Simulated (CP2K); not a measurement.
## NEXAFS of cyanoacetylene from linear-response TDDFT

Wanted: line positions and strengths at the C K and N K edges of cyanoacetylene.

Main program and level: CP2K 2026.2; linear-response TDDFT with core-valence separation, all-electron GAPW.

## 1. Set-up

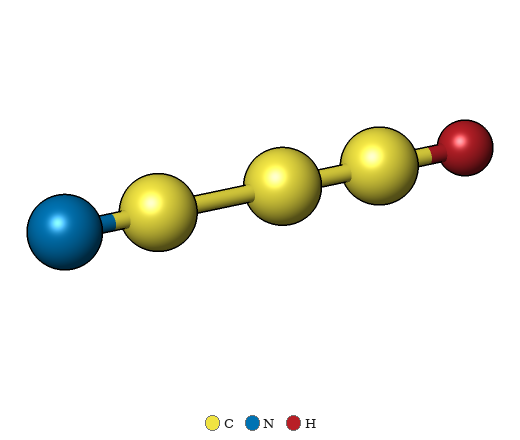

The starting structure, seen tilted (carbon yellow, nitrogen blue, hydrogen red).

Bond lengths: C1–C2 1.201 Å, C2–C3 1.544 Å, C3–N4 1.160 Å, C1–H5 1.065 Å. Angles: C1–C2–C3 180.0°, C2–C1–H5 180.0°, C2–C3–N4 180.0°.

## 2. Geometry

The start structure is a rough guess, built from the bonding pattern.

Input file run.inp:

```
&GLOBAL
  PROJECT mol
  RUN_TYPE GEO_OPT
  PRINT_LEVEL LOW
  PREFERRED_DIAG_LIBRARY SCALAPACK
&END GLOBAL
&MOTION
  &GEO_OPT
    OPTIMIZER BFGS
    MAX_ITER 60
    MAX_FORCE 6.0E-4
    MAX_DR 6.0E-3
    RMS_DR 3.0E-3
  &END GEO_OPT
&END MOTION
&FORCE_EVAL
  &DFT
    BASIS_SET_FILE_NAME BASIS_MOLOPT_UZH
    POTENTIAL_FILE_NAME POTENTIAL_UZH
    CHARGE 0
    &MGRID
      CUTOFF 320
      REL_CUTOFF 40
    &END MGRID
    &SCF
      EPS_SCF 1.0E-6
      MAX_SCF 60
    &END SCF
    &XC
      &XC_FUNCTIONAL PBE
      &END XC_FUNCTIONAL
    &END XC
  &END DFT
  &SUBSYS
    &CELL
      ABC 12 12 12
      PERIODIC XYZ
    &END CELL
    &TOPOLOGY
      &CENTER_COORDINATES
      &END CENTER_COORDINATES
    &END TOPOLOGY
    &COORD
      C    -1.344800   -0.180400   -0.026100
      C    -0.154800   -0.020800   -0.003000
      C     1.375300    0.184500    0.026700
      N     2.524900    0.338800    0.049100
      H    -2.400500   -0.322100   -0.046700
    &END COORD
    &KIND C
      BASIS_SET TZV2P-MOLOPT-PBE-GTH-q4
      POTENTIAL GTH-PBE-q4
    &END KIND
    &KIND N
      BASIS_SET TZV2P-MOLOPT-PBE-GTH-q5
      POTENTIAL GTH-PBE-q5
    &END KIND
    &KIND H
      BASIS_SET TZV2P-MOLOPT-PBE-GTH-q1
      POTENTIAL GTH-PBE-q1
    &END KIND
  &END SUBSYS
&END FORCE_EVAL
```

Command:

```console
OMP_NUM_THREADS=2 cp2k.psmp -i run.inp -o run.out
```

Numbers of over 12 decimals in the logs are rounded to 6 here.

The program printed:

```text
 [... set-up and first SCF ...]
    21 DIIS/Diag.  0.80E-06    0.6     0.00000048       -27.4718742266 -3.20E-13
  *** SCF run converged in    21 steps ***
  Electronic density on regular grids:        -18.0000000000        0.0000000000
  Core density on regular grids:               17.9999999987       -0.0000000013
  Total charge density on r-space grids:       -0.0000000012
  Total charge density g-space grids:          -0.0000000012
  Overlap energy of the core charge distribution:               2.20672e-05
[...]
Total charge density on r-space grids:       -0.0000000012
  Total charge density g-space grids:          -0.0000000012
  Overlap energy of the core charge distribution:               1.70609e-05
  Self energy of the core charge distribution:                -66.248965
  Core Hamiltonian energy:                                     19.884965
  Hartree energy:                                              26.757527
  Exchange-correlation energy:                                 -7.884787
  Total energy:                                               -27.491243
 ENERGY| Total FORCE_EVAL ( QS ) energy [hartree]            -27.491243
```

Elapsed: 95 s, on 2 threads of Arm Neoverse V2, shared host; peak memory 0.97 GiB.

The optimisation converged. Bond lengths (Å): C1–C2 1.215, C2–C3 1.368, C3–N4 1.172, C–H 1.071.

## 3. C K edge, PBEh(45%), aug-cc-pVTZ

One atom of each bonding pattern is excited: C1 (bonded to C and H), C2 (bonded to 2 C) and C3 (bonded to C and N).

Input file run.inp:

```
&GLOBAL
  PROJECT mol
  RUN_TYPE ENERGY
  PRINT_LEVEL LOW
  PREFERRED_DIAG_LIBRARY SCALAPACK
&END GLOBAL
&FORCE_EVAL
  &DFT
    BASIS_SET_FILE_NAME EMSL_BASIS_SETS
    POTENTIAL_FILE_NAME POTENTIAL
    AUTO_BASIS RI_XAS MEDIUM
    CHARGE 0
    &MGRID
      CUTOFF 300
      REL_CUTOFF 50
      NGRIDS 5
    &END MGRID
    &QS
      METHOD GAPW
    &END QS
    &POISSON
      PERIODIC NONE
      PSOLVER WAVELET
    &END POISSON
    &SCF
      SCF_GUESS ATOMIC
      EPS_SCF 1.0E-07
      MAX_SCF 60
    &END SCF
    &XC
      &XC_FUNCTIONAL
        &HYB_GGA_XC_PBEH
          _BETA 0.45
        &END HYB_GGA_XC_PBEH
      &END XC_FUNCTIONAL
      &HF
        FRACTION 0.45
        &MEMORY
          MAX_MEMORY 3600
        &END MEMORY
      &END HF
    &END XC
    &XAS_TDP
      &DONOR_STATES
        DEFINE_EXCITED BY_INDEX
        ATOM_LIST 1 2 3
        STATE_TYPES 1s 1s 1s
        N_SEARCH 4
        LOCALIZE
      &END DONOR_STATES
      TAMM_DANCOFF T
      N_EXCITED 30
      GRID C 150 200
      &KERNEL
        RI_REGION 3
        &XC_FUNCTIONAL
          &HYB_GGA_XC_PBEH
            _BETA 0.45
          &END HYB_GGA_XC_PBEH
        &END XC_FUNCTIONAL
        &EXACT_EXCHANGE
          FRACTION 0.45
        &END EXACT_EXCHANGE
      &END KERNEL
    &END XAS_TDP
    &LOCALIZE
    &END LOCALIZE
  &END DFT
  &SUBSYS
    &CELL
      ABC 13 13 13
      PERIODIC NONE
    &END CELL
    &TOPOLOGY
      &CENTER_COORDINATES
      &END CENTER_COORDINATES
    &END TOPOLOGY
    &COORD
      C    -1.285009   -0.170604   -0.026013
      C    -0.080083   -0.013623   -0.001026
      C     1.275749    0.167381    0.026289
      N     2.436398    0.325073    0.047373
      H    -2.347055   -0.308227   -0.046623
    &END COORD
    &KIND C
      BASIS_SET aug-cc-pVTZ
      POTENTIAL ALL
    &END KIND
    &KIND N
      BASIS_SET aug-cc-pVTZ
      POTENTIAL ALL
    &END KIND
    &KIND H
      BASIS_SET aug-cc-pVTZ
      POTENTIAL ALL
    &END KIND
  &END SUBSYS
&END FORCE_EVAL
```

The program printed:

```text
[banner, memory and clock lines left out]
 [... set-up lines ...]
 [... banner ...]
 TOTAL NUMBERS AND MAXIMUM NUMBERS
  Total number of            - Atomic kinds:                                   3
                             - Atoms:                                          5
                             - Shell sets:                                    61
                             - Shells:                                        65
                             - Primitive Cartesian functions:                 99
                             - Cartesian basis functions:                    245
                             - Spherical basis functions:                    207
  Maximum angular momentum of the orbital basis functions:                     3
 SCF PARAMETERS         Density guess:                                    ATOMIC
                        max_scf:                                              60
                        max_scf_history:                                       0
                        max_diis:                                              4
                        eps_scf:                                        1.00E-07
                        eps_scf_history:                                0.00E+00
                        eps_diis:                                       1.00E-01
                        eps_eigval:                                     1.00E-05
                        level_shift [a.u.]:                             0.000000
                        Mixing method:                           DIRECT_P_MIXING
                        No outer SCF
 Extrapolation method: initial_guess
 Number of electrons:                                                         26
 Number of occupied orbitals:                                                 13
 Number of molecular orbitals:                                                13
 Number of orbital functions:                                                207
 Number of independent orbital functions:                                    207
 SCF WAVEFUNCTION OPTIMIZATION
  Step     Update method      Time    Convergence         Total energy    Change
     1 P_Mix/Diag. 0.40E+00   13.2     2.14413905      -170.1623963588 -1.70E+02
     2 P_Mix/Diag. 0.40E+00    2.3     1.15609448      -169.7583189859  4.04E-01
     3 P_Mix/Diag. 0.40E+00    2.3     0.70146579      -169.5829418208  1.75E-01
     4 P_Mix/Diag. 0.40E+00    2.3     0.40634722      -169.5033536324  7.96E-02
     5 P_Mix/Diag. 0.40E+00    2.2     0.24196913      -169.4652112494  3.81E-02
     6 P_Mix/Diag. 0.40E+00    2.2     0.14266272      -169.4459217263  1.93E-02
     7 P_Mix/Diag. 0.40E+00    2.2     0.08443506      -169.4356970078  1.02E-02
     8 DIIS/Diag.  0.30E-02    2.3     0.04878512      -169.4300709632  5.63E-03
     9 DIIS/Diag.  0.38E-03    2.3     0.00085662      -169.4224190645  7.65E-03
    10 DIIS/Diag.  0.23E-03    2.2     0.00026084      -169.4224192523 -1.88E-07
    11 DIIS/Diag.  0.21E-03    2.3     0.00014271      -169.4224192579 -5.62E-09
    12 DIIS/Diag.  0.56E-04    2.2     0.00002847      -169.4224192741 -1.62E-08
    13 DIIS/Diag.  0.11E-04    2.2     0.00000364      -169.4224192755 -1.40E-09
    14 DIIS/Diag.  0.75E-05    2.2     0.00000113      -169.4224192756 -3.91E-11
    15 DIIS/Diag.  0.11E-05    2.2     0.00000074      -169.4224192756 -2.22E-11
    16 DIIS/Diag.  0.38E-06    2.2     0.00000011      -169.4224192756 -6.54E-13
    17 DIIS/Diag.  0.23E-06    2.2     0.00000004      -169.4224192756 -5.68E-14
  *** SCF run converged in    17 steps ***
  Electronic density on regular grids:        -18.7999720984        7.2000279016
  Core density on regular grids:               26.0000000000       -0.0000000000
  Hard and soft densities (Lebedev):         -138.2684665819     -131.0684399504
  Total Rho_soft + Rho1_hard - Rho1_soft      -25.9999987299
  Total charge density (r-space):               0.0000012701
  Total Rho_soft + Rho0_soft (g-space):         0.0000012347
  Overlap energy of the core charge distribution:               7.38216e-05
  Self energy of the core charge distribution:               -136.548291
  Core Hamiltonian energy:                                    -29.355183
  Hartree energy:                                              53.033758
  Exchange-correlation energy:                                 -4.968835
  Hartree-Fock Exchange energy:                               -10.050845
  GAPW| Exc from hard and soft atomic rho1:                    -8.146246
  GAPW| local Eh = 1 center integrals:                        -33.386852
  Total energy:                                              -169.422419
  !===========================================================================!
  !                              XAS TDP                                      !
  !    Starting TDDFPT driven X-rays absorption spectroscopy calculations     !
  !===========================================================================!
  # Create and initialize the XAS_TDP environment
 LOCALIZE| The spread relative to a set of orbitals is computed
 LOCALIZE| Orbitals to be localized: Those with index between          1 and        4
 LOCALIZE| Spread defined by the Berry phase operator
 LOCALIZE| Optimal unitary transformation generated by Jacobi algorithm
  XAS_TDP| Reference calculation: Restricted Closed-Shell Kohn-Sham
  XAS_TDP| Tamm-Dancoff Approximation (TDA): On
  XAS_TDP| Transition Dipole Representation: VELOCITY
  XAS_TDP| EPS_PGF_XAS: 1.0E-05 (= EPS_PGF_ORB)
  XAS_TDP| EPS_FILTER: 1.0E-10
  XAS_TDP| Radial Grid(s) Info: Kind,  na,  nr
                                   C, 150, 200
  XAS_TDP| RI Region's Radius:  3.00 Ang
  XAS_TDP| XC Kernel Functional(s) used for the kernel:
 [... set-up lines ...]
  XAS_TDP| Exact Exchange Kernel: Yes
  EXACT_EXCHANGE| Scale: 0.450
  EXACT_EXCHANGE| Potential : Coulomb
  EXACT_EXCHANGE| EPS_SCREENING: 1.0E-08
  XAS_TDP| Overlap matrix occupation:  1.00
  # Localizing core orbitals for better identification
    Spread Functional     sum_in -w_i ln(|z_in|^2)    sum_in w_i(1-|z_in|^2)
                          sum_in w_i(1-|z_in|^2)/n
    Initial Spread (Berry) :                 3.0496001357        2.9344926706
                                             0.7336231677
    Localization by iterative Jacobi rotation
    Localization  for spin   1 converged in      3 iterations
    Spread Functional     sum_in -w_i ln(|z_in|^2)    sum_in w_i(1-|z_in|^2)
                          sum_in w_i(1-|z_in|^2)/n
    Total Spread (Berry) :                   0.3670167270        0.3666435366
                                             0.0916608842
  # Diagonalize localized MOs wrt the KS matrix in the subspace of each excited
    atom for better donor state identification.
  # Assign the relevant subset of the    4  lowest energy MOs to excited atoms
                    Associated    Associated        Distance to   MO spread (Ang^2)
  Spin  MO index    atom index     atom kind    MO center (Ang)   -w_i ln(|z_ij|^2)
     1         2             3             C          8.370E-05           2.765E-02
     1         3             2             C          8.935E-05           2.764E-02
     1         4             1             C          8.522E-07           2.762E-02
  # Integrating the xc kernel on the atomic grids ...
      Excited atom, natoms in RI_REGION:
                 1                    4
                 2                    5
                 3                    4
  # Computing the RI 3-center Coulomb integrals ...
  # Computing the RI 3-center Exchange integrals for batch    1(/   2) of 2 atoms of kind: C
  # Start of calculations for donor state of type 1s for atom   2 of kind C
    The following localized MO(s) have been associated with the donor state(s)
    based on the overlap with the components of a minimal STO basis:
                                             Spin   MO index     overlap(sum)
                                                1          3          1.00895
    The next best overlap for spin 1 is 0.00000 for MO with index    1
    Mulliken population analysis retricted to the associated MO(s) yields:
                                                  Spin  MO index     charge
                                                     1         3      1.010
    Calculations done:
    First singlet XAS excitation energy (eV):                281.493278
  # Start of calculations for donor state of type 1s for atom   3 of kind C
    The following localized MO(s) have been associated with the donor state(s)
    based on the overlap with the components of a minimal STO basis:
                                             Spin   MO index     overlap(sum)
                                                1          2          1.01402
    The next best overlap for spin 1 is 0.00000 for MO with index    1
    Mulliken population analysis retricted to the associated MO(s) yields:
                                                  Spin  MO index     charge
                                                     1         2      1.016
    Calculations done:
    First singlet XAS excitation energy (eV):                281.651114
  # Computing the RI 3-center Exchange integrals for batch    2(/   2) of 1 atoms of kind: C
  # Start of calculations for donor state of type 1s for atom   1 of kind C
    The following localized MO(s) have been associated with the donor state(s)
    based on the overlap with the components of a minimal STO basis:
                                             Spin   MO index     overlap(sum)
                                                1          4          1.01980
    The next best overlap for spin 1 is 0.00000 for MO with index    1
    Mulliken population analysis retricted to the associated MO(s) yields:
                                                  Spin  MO index     charge
                                                     1         4      1.022
    Calculations done:
    First singlet XAS excitation energy (eV):                281.001103
  !===========================================================================!
  !     End of TDDFPT driven X-rays absorption spectroscopy calculations      !
  !===========================================================================!
 ENERGY| Total FORCE_EVAL ( QS ) energy [hartree]           -169.422419
```

Wall time 65 s (2 threads); peak memory 2.5 GiB; 2 min of CPU time.

207 basis functions. The leading line of an atom is its first one with 35 % of the strongest within 2.5 eV of its lowest line over the strength cut. The first lines with a strength over 0.0015, states within 0.01 eV together:

```
                  atom  energy (eV)  states  strength, one atom
C1 (bonded to C and H)       281.00       2              0.1035
                             284.99       1              0.0096
                             285.77       1              0.0030
                             286.57       2              0.0108
                             288.86       2              0.0096
                             289.40       2              0.0017
                             289.45       1              0.0137
    C2 (bonded to 2 C)       281.49       2              0.0683
                             286.50       2              0.0395
                             287.24       1              0.0139
                             287.58       2              0.0158
                             288.37       2              0.0164
                             288.55       1              0.0087
                             289.54       1              0.0026
C3 (bonded to C and N)       281.65       2              0.0750
                             286.74       1              0.0026
                             286.92       2              0.0631
                             287.34       2              0.0017
                             287.73       1              0.0024
                             288.26       1              0.0084
                             288.90       2              0.0084
```

On this uncorrected scale the thresholds (GW2X ionisation energy less its shift, from the run below) lie at C1 287.6, C2 287.7 and C3 287.9 eV; lines above them are discretised continuum.

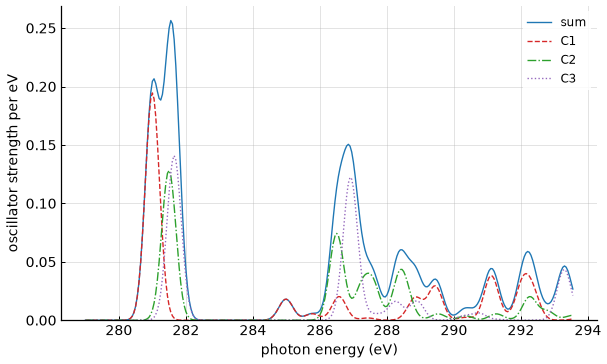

The C K spectrum of all atoms, Gaussian full width 0.5 eV.

(Part 1 of 2 ends here.)

[Banner, clock and machine lines of the logs are left out without a mark of their own.]

[Logs are printed without paths, hosts, clocks, repeated set-up lines and the standing remarks that a program may print on its own settings, such as how far it seeks lower states.]

[Hosts, paths, dates, database ids (printed as entryN), source tags and the programs' standing remarks are cut or masked in the printed files.]
